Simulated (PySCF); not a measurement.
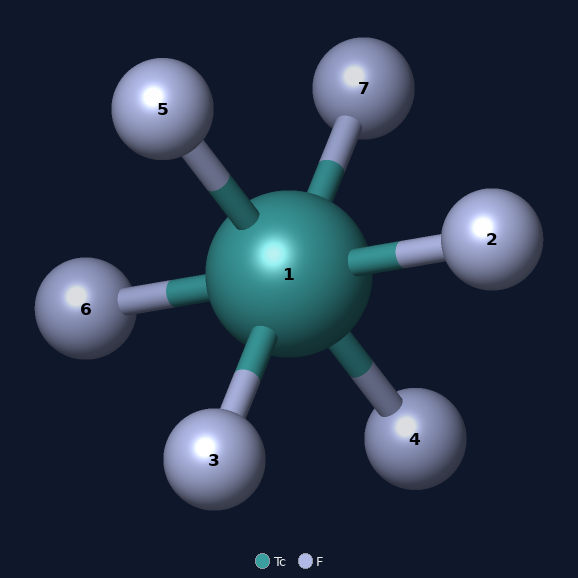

Atoms carry their numbers in the input. The species has charge +1 and is a spin singlet. Computed geometry: PBE/def2-SVP with core potentials optimisation.

List the bonds and their lengths.

| bond | length (Å) |
| --- | --- |
| Tc1–F2 | 1.804 |
| Tc1–F3 | 1.804 |
| Tc1–F4 | 1.804 |
| Tc1–F5 | 1.804 |
| Tc1–F6 | 1.804 |
| Tc1–F7 | 1.804 |

The search tried a few shapes and spins; others may lie lower.

Run time: the run behind this (7 atoms in its input) took 39 s of wall time on 4 threads (processor not recorded).
